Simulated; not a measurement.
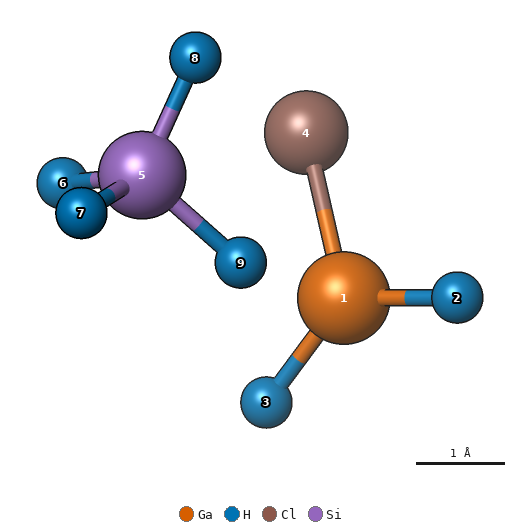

Fig. 1: The structure as given in the input (ball-and-stick view, seen at a tilt; atoms are numbered from 1 in the order of the input). Sticks mark near contacts. Bond lengths as drawn: Cl–Ga 2.19 Å, Ga–H 1.56 Å and H–Si 1.49 to 1.52 Å.

## Run report: GaSiH$_{6}$Cl, nudged elastic band

The run: nudged elastic band of GaSiH$_{6}$Cl. Method and program: RKS PBE0-D4/def2-SVP.

It belongs to a series of runs on one base structure; here: band between the two ends. Figures and captions count atoms from 1; the log counts them from 0 in places.

Input file:
```yaml
crystal:
  periodic: [false, false, false]
  atoms:
    - { symbol: Ga, position_ang: [0.002905, 0.361283, 0.168011] }
    - { symbol: H, position_ang: [0.062805, 1.185781, 1.491047] }
    - { symbol: H, position_ang: [1.108522, 0.098261, -0.901666] }
    - { symbol: Cl, position_ang: [-2.014024, -0.194289, -0.464687] }
    - { symbol: Si, position_ang: [-0.313772, -2.767496, 1.084595] }
    - { symbol: H, position_ang: [-0.457478, -3.110798, -0.353332] }
    - { symbol: H, position_ang: [0.613718, -3.716927, 1.768221] }
    - { symbol: H, position_ang: [-1.615808, -2.676214, 1.794585] }
    - { symbol: H, position_ang: [0.366732, -1.413103, 1.190725] }
basis:
  gaussian: { orbitals: def2-SVP }
hamiltonian:
  xc: pbe0
  dispersion: d4
neb:
  order_check: false
  images: 5
  f_tol: 0.05
  max_iterations: 60
  final_atoms:
    - { symbol: Ga, position_ang: [-0.11197207, -0.67279461, -0.24894285] }
    - { symbol: H, position_ang: [0.43540269, 0.61124843, 1.80299921] }
    - { symbol: H, position_ang: [1.14989405, 0.14012131, -0.69683571] }
    - { symbol: Cl, position_ang: [-1.98803368, 0.27422708, -0.79905593] }
    - { symbol: Si, position_ang: [-0.34957546, -2.84467381, 0.74953587] }
    - { symbol: H, position_ang: [-0.80699681, -3.82029983, -0.28811334] }
    - { symbol: H, position_ang: [0.9424354, -3.33037129, 1.32634823] }
    - { symbol: H, position_ang: [-1.37177483, -2.79514487, 1.83974574] }
    - { symbol: H, position_ang: [-0.14577929, 0.20418559, 2.09181779] }
  initial_path:
    images:
      - { positions_ang: [[0.002905, 0.361283, 0.168011], [0.062805, 1.185781, 1.491047], [1.108522, 0.098261, -0.901666], [-2.014024, -0.194289, -0.464687], [-0.313772, -2.767496, 1.084595], [-0.457478, -3.110798, -0.353332], [0.613718, -3.716927, 1.768221], [-1.615808, -2.676214, 1.794585], [0.366732, -1.413103, 1.190725]] }
      - { positions_ang: [[-0.00624786, 0.23525254, 0.09767167], [0.05733501, 0.80112832, 1.61905309], [1.17405135, 0.05307306, -0.89359733], [-2.01082107, -0.14429416, -0.67319177], [-0.31893968, -2.6676167, 1.00991086], [-0.62210896, -3.17171203, -0.29238503], [0.73408043, -3.48625176, 1.5814846], [-1.47078107, -2.60008629, 1.87851971], [0.21703186, -1.25299499, 1.4500332]] }
      - { positions_ang: [[-0.01540072, 0.10922208, 0.02733233], [0.05186502, 0.41647565, 1.74705919], [1.2395807, 0.00788512, -0.88552865], [-2.00761815, -0.09429932, -0.88169654], [-0.32410736, -2.5677374, 0.93522672], [-0.78673993, -3.23262605, -0.23143807], [0.85444286, -3.25557653, 1.3947482], [-1.32575414, -2.52395858, 1.96245442], [0.06733172, -1.09288697, 1.7093414]] }
      - { positions_ang: [[-0.02455359, -0.01680838, -0.043007], [0.04639503, 0.03182297, 1.87506528], [1.30511004, -0.03730282, -0.87745998], [-2.00441522, -0.04430448, -1.09020131], [-0.32927504, -2.46785809, 0.86054258], [-0.95137089, -3.29354008, -0.1704911], [0.9748053, -3.02490129, 1.2080118], [-1.18072721, -2.44783087, 2.04638914], [-0.08236843, -0.93277896, 1.9686496]] }
      - { positions_ang: [[-0.05369308, -0.23547046, -0.11165229], [0.17606425, 0.22496479, 1.85104326], [1.25337138, 0.02183856, -0.81725189], [-1.9989547, 0.0618727, -0.99315285], [-0.33604185, -2.59346333, 0.82354035], [-0.9032462, -3.46912667, -0.20969851], [0.96401533, -3.12672462, 1.24745727], [-1.24440975, -2.5636022, 1.977508], [-0.10350538, -0.55379078, 2.00970566]] }
      - { positions_ang: [[-0.08283258, -0.45413253, -0.18029757], [0.30573347, 0.41810661, 1.82702123], [1.20163271, 0.08097993, -0.7570438], [-1.99349419, 0.16804989, -0.89610439], [-0.34280865, -2.71906857, 0.78653811], [-0.85512151, -3.64471325, -0.24890593], [0.95322537, -3.22854796, 1.28690275], [-1.30809229, -2.67937354, 1.90862687], [-0.12464233, -0.17480259, 2.05076173]] }
      - { positions_ang: [[-0.11197207, -0.67279461, -0.24894285], [0.43540269, 0.61124843, 1.80299921], [1.14989405, 0.14012131, -0.69683571], [-1.98803368, 0.27422708, -0.79905593], [-0.34957546, -2.84467381, 0.74953587], [-0.80699681, -3.82029983, -0.28811334], [0.9424354, -3.33037129, 1.32634823], [-1.37177483, -2.79514487, 1.83974574], [-0.14577929, 0.20418559, 2.09181779]] }
```

Run on 2 threads of Intel Xeon @ 2.90GHz (Ice Lake), 32 GiB of memory available, shared host.

Run as:
```bash
dft run input.yaml --threads 2 --pin off --max-ram 3072MiB --backend cpu --events-out ev --progress --plain --runs-dir out
```

Log:
```
Engine: dft, x86_64-unknown-linux-gnu
Functional definition: PBE0
  parameter a = 0.25
  parameter kappa = 0.804
  parameter beta = 0.06672455060314922
  exchange = (1 - a)*pbe_x(kappa = kappa, mu = beta*pi^2/3) + a*exact_x
  correlation = pbe_c(beta = beta)
1016 factors; integrals over basis functions are off by at most 2.9e-4 eV
mean field evaluation 1: about -72848.2425 eV, gradient 2.2e1 eV
mean field evaluation 2: about -72848.1350 eV, gradient 2.6e1 eV
mean field evaluation 4: about -72849.0269 eV, gradient 2.6e-1 eV
mean field evaluation 8: about -72849.0261 eV, gradient 1.4e-2 eV
mean field -72849.02612718 eV, -2677.1523313305 hartree, gradient 2.2e-5 eV, S^2 0.000000; 0 other end points of the search recorded, 0 dependent functions left out
the calculation of the forces begins
reference -72849.02615849 eV, -2677.1523324810 hartree; 34, 34 occupied and 64, 64 virtual orbitals, 1016 factors
1018 factors; integrals over basis functions are off by at most 2.9e-4 eV
mean field evaluation 16: about -72847.7231 eV, gradient 2.8e1 eV
mean field -72848.90626196 eV, -2677.1479263648 hartree, gradient 2.9e-5 eV, S^2 0.000000; 0 other end points of the search recorded, 0 dependent functions left out
[... from here on the field's lines of each further geometry are left out, up to the last ...]
NEB iter   1: max|band force component| = 2.459e0 eV/Å  barrier→ = 2.9131 eV  barrier← = 2.7881 eV  Δτ_max = 0.2000 Å  (165 SCF iters)
NEB iter   2: max|band force component| = 1.739e0 eV/Å  barrier→ = 2.3854 eV  barrier← = 2.2604 eV  Δτ_max = 0.2000 Å  (134 SCF iters)
NEB iter   3: max|band force component| = 1.207e0 eV/Å  barrier→ = 1.7364 eV  barrier← = 1.6114 eV  Δτ_max = 0.2000 Å  (126 SCF iters)
NEB iter   4: max|band force component| = 2.368e0 eV/Å  barrier→ = 1.7993 eV  barrier← = 1.6743 eV  Δτ_max = 0.0960 Å  (120 SCF iters)
NEB iter   5: max|band force component| = 8.669e-1 eV/Å  barrier→ = 1.4949 eV  barrier← = 1.3699 eV  Δτ_max = 0.1342 Å  (117 SCF iters)
NEB iter   6: max|band force component| = 1.051e0 eV/Å  barrier→ = 1.3289 eV  barrier← = 1.2039 eV  CI = image 3  Δτ_max = 0.1848 Å  (116 SCF iters)
NEB iter   7: max|band force component| = 4.602e-1 eV/Å  barrier→ = 1.5228 eV  barrier← = 1.3978 eV  CI = image 3  Δτ_max = 0.0463 Å  (118 SCF iters)
NEB iter   8: max|band force component| = 7.165e-2 eV/Å  barrier→ = 1.5234 eV  barrier← = 1.3984 eV  CI = image 3  Δτ_max = 0.0536 Å  (114 SCF iters)
NEB iter   9: max|band force component| = 5.982e-2 eV/Å  barrier→ = 1.5217 eV  barrier← = 1.3967 eV  CI = image 3  Δτ_max = 0.0628 Å  (112 SCF iters)
NEB iter  10: max|band force component| = 8.284e-2 eV/Å  barrier→ = 1.5202 eV  barrier← = 1.3952 eV  CI = image 3  Δτ_max = 0.0184 Å  (111 SCF iters)
the calculation of the forces begins
reference -72848.86041632 eV, -2677.1462415685 hartree; 34, 34 occupied and 64, 64 virtual orbitals, 1017 factors
1018 factors; integrals over basis functions are off by at most 9.2e-4 eV
mean field evaluation 448: about -72847.4961 eV, gradient 1.7e0 eV
mean field -72847.50256840 eV, -2677.0963415781 hartree, gradient 5.6e-5 eV, S^2 0.000000; 1 other end points of the search recorded, 0 dependent functions left out
the calculation of the forces begins
reference -72847.50259842 eV, -2677.0963426813 hartree; 34, 34 occupied and 64, 64 virtual orbitals, 1018 factors
NEB iter  11: max|band force component| = 3.795e-2 eV/Å  barrier→ = 1.5194 eV  barrier← = 1.3944 eV  CI = image 3  Δτ_max = 0.0000 Å  (231 SCF iters)
```

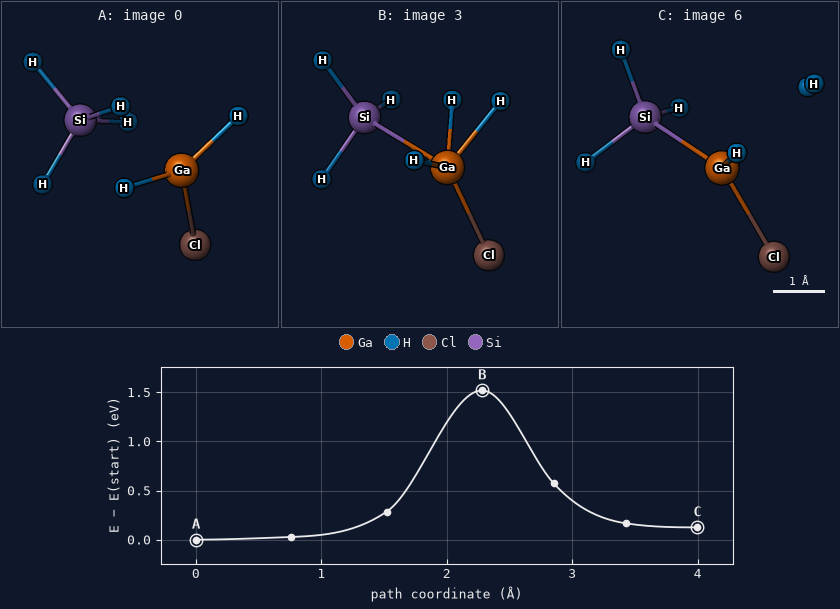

Fig. 2: Images of the last band (counted from 0; ball-and-stick, seen at a tilt) above the energy along the path; the line is a cubic interpolation that uses the forces. The highest image is number 3, 1.519 eV above the start and 1.394 eV above the end (the climbing image); the end lies 0.125 eV above the start. The path is 4.00 Å long. The band converged in 11 iterations.

```
Total energy: -72847.68111513 eV, -2677.1029030494 hartree
Atom 0 at    -0.063374    -0.191830    -0.025336 Å, force    -0.036540    -0.015575     0.038647 eV/Å
Atom 1 at     0.039645     0.407177     1.577009 Å, force     0.002100    -0.012364     0.006476 eV/Å
Atom 2 at     1.293599    -0.102680    -0.744882 Å, force     0.020930     0.003250    -0.019321 eV/Å
Atom 3 at    -2.042838     0.253260    -0.749674 Å, force     0.011494    -0.005324    -0.002506 eV/Å
Atom 4 at    -0.292589    -2.591807     0.986958 Å, force    -0.010484     0.012925     0.015134 eV/Å
Atom 5 at    -0.771241    -3.248043    -0.269297 Å, force     0.002480     0.006279    -0.001559 eV/Å
Atom 6 at     1.014972    -3.188696     1.396103 Å, force    -0.001790     0.008224    -0.001103 eV/Å
Atom 7 at    -1.308688    -2.826980     2.057823 Å, force     0.003559    -0.001886    -0.007452 eV/Å
Atom 8 at    -0.115887    -0.743902     1.548796 Å, force     0.008253     0.004471    -0.028317 eV/Å
Dipole moment:     0.325971    -0.138066     0.202593 e Å
this run last wrote the band of iteration 11 to [file]
```

The last band as extended XYZ (Å, eV, eV/Å):
```
9
Properties=species:S:1:pos:R:3:forces:R:3 image=0 energy=-72849.20044
Ga    0.0029    0.3613    0.1680   -0.0126  -0.0100  -0.0068
H     0.0628    1.1858    1.4910    0.0022  -0.0077  -0.0092
H     1.1085    0.0983   -0.9017   -0.0139   0.0104   0.0098
Cl   -2.0140   -0.1943   -0.4647    0.0197   0.0052   0.0054
Si   -0.3138   -2.7675    1.0846    0.0111   0.0057  -0.0022
H    -0.4575   -3.1108   -0.3533   -0.0012  -0.0003   0.0093
H     0.6137   -3.7169    1.7682   -0.0182   0.0156  -0.0022
H    -1.6158   -2.6762    1.7946    0.0131   0.0013  -0.0076
H     0.3667   -1.4131    1.1907   -0.0002  -0.0202   0.0035
9
Properties=species:S:1:pos:R:3:forces:R:3 image=1 energy=-72849.17281
Ga    0.0182    0.3383    0.1287   -0.0030   0.0151   0.0047
H     0.0633    1.1997    1.4280    0.0047   0.0350  -0.0087
H     1.1847   -0.1085   -0.8073   -0.0086   0.0064  -0.0055
Cl   -1.9773    0.0085   -0.6813    0.0001  -0.0157   0.0141
Si   -0.3249   -2.7709    1.1237    0.0009  -0.0037   0.0059
H    -0.6274   -3.0005   -0.3113    0.0114   0.0059  -0.0054
H     0.8478   -3.5752    1.5674   -0.0117  -0.0251   0.0135
H    -1.5089   -2.9984    1.9943   -0.0113  -0.0034  -0.0105
H     0.0781   -1.3266    1.3353    0.0175  -0.0145  -0.0081
9
Properties=species:S:1:pos:R:3:forces:R:3 image=2 energy=-72848.91528
Ga   -0.0030    0.1576    0.0787    0.0840   0.4897   0.1571
H     0.0589    0.7568    1.5220    0.0371   0.4875  -0.0746
H     1.2385   -0.1900   -0.7977   -0.0993  -0.1166  -0.0925
Cl   -1.9858    0.1892   -0.8072    0.0459  -0.0880  -0.0540
Si   -0.3133   -2.6704    1.1087   -0.0244  -0.1112   0.1679
H    -0.7357   -3.0858   -0.2582    0.0417   0.2325   0.0168
H     1.0098   -3.2548    1.4500    0.0081  -0.0911   0.0504
H    -1.3693   -2.9670    2.1059   -0.0610  -0.2047   0.0755
H    -0.1465   -1.1692    1.3753   -0.0321  -0.5982  -0.2466
9
Properties=species:S:1:pos:R:3:forces:R:3 image=3 energy=-72847.68109
Ga   -0.0634   -0.1918   -0.0253   -0.0365  -0.0156   0.0386
H     0.0396    0.4072    1.5770    0.0021  -0.0124   0.0065
H     1.2936   -0.1027   -0.7449    0.0209   0.0032  -0.0193
Cl   -2.0428    0.2533   -0.7497    0.0115  -0.0053  -0.0025
Si   -0.2926   -2.5918    0.9870   -0.0105   0.0129   0.0151
H    -0.7712   -3.2480   -0.2693    0.0025   0.0063  -0.0016
H     1.0150   -3.1887    1.3961   -0.0018   0.0082  -0.0011
H    -1.3087   -2.8270    2.0578    0.0036  -0.0019  -0.0075
H    -0.1159   -0.7439    1.5488    0.0083   0.0045  -0.0283
9
Properties=species:S:1:pos:R:3:forces:R:3 image=4 energy=-72848.62860
Ga   -0.0836   -0.4822   -0.1440   -0.0923  -0.7585  -0.3279
H     0.0570    0.3866    1.6890    0.0190  -0.0800   0.2971
H     1.2730    0.0076   -0.7281   -0.0616   0.3057   0.0431
Cl   -2.0059    0.3270   -0.7400    0.1091   0.1519   0.0170
Si   -0.3116   -2.6565    0.8842   -0.0328  -0.1617  -0.2545
H    -0.8066   -3.4243   -0.2847   -0.0674  -0.4763  -0.0372
H     0.9975   -3.2037    1.3688   -0.0304  -0.0176  -0.0601
H    -1.2969   -2.7778    2.0125    0.0422   0.1225  -0.1198
H    -0.0693   -0.4103    1.7198    0.1142   0.9141   0.4423
9
Properties=species:S:1:pos:R:3:forces:R:3 image=5 energy=-72849.03346
Ga   -0.0883   -0.6169   -0.2297   -0.0087  -0.0355  -0.0461
H     0.1320    0.5590    1.7679    0.0347   0.0721   0.0354
H     1.2088    0.1174   -0.7127   -0.0464   0.0395   0.0130
Cl   -1.9523    0.3640   -0.7721    0.0387   0.0024  -0.0056
Si   -0.3372   -2.7735    0.7872   -0.0052  -0.0436  -0.0388
H    -0.8417   -3.7131   -0.2558   -0.0112  -0.1234   0.0089
H     0.9714   -3.2684    1.3197   -0.0082  -0.0266  -0.0239
H    -1.3124   -2.7310    1.9225   -0.0046   0.0145  -0.0394
H    -0.0267   -0.1710    1.9504    0.0109   0.1005   0.0965
9
Properties=species:S:1:pos:R:3:forces:R:3 image=6 energy=-72849.07544
Ga   -0.1120   -0.6728   -0.2489   -0.0016  -0.0050  -0.0044
H     0.4354    0.6112    1.8030   -0.0075  -0.0013   0.0144
H     1.1499    0.1401   -0.6968    0.0037  -0.0019   0.0045
Cl   -1.9880    0.2742   -0.7991   -0.0049   0.0007   0.0021
Si   -0.3496   -2.8447    0.7495   -0.0033  -0.0038  -0.0072
H    -0.8070   -3.8203   -0.2881    0.0030  -0.0013   0.0026
H     0.9424   -3.3304    1.3263    0.0016   0.0009  -0.0017
H    -1.3718   -2.7951    1.8397   -0.0026   0.0001   0.0014
H    -0.1458    0.2042    2.0918    0.0115   0.0117  -0.0117
```

Results in brief:

| quantity | value |
| --- | --- |
| outcome | converged |
| highest image above the start | 1.519 eV |
| highest image above the end | 1.394 eV |
| wall time | 1.9 min (CPU time 3.7 min) |
| peak memory | 0.25 GiB |

Remarks:

Whether the highest image is a saddle point, and of what order, was not checked.
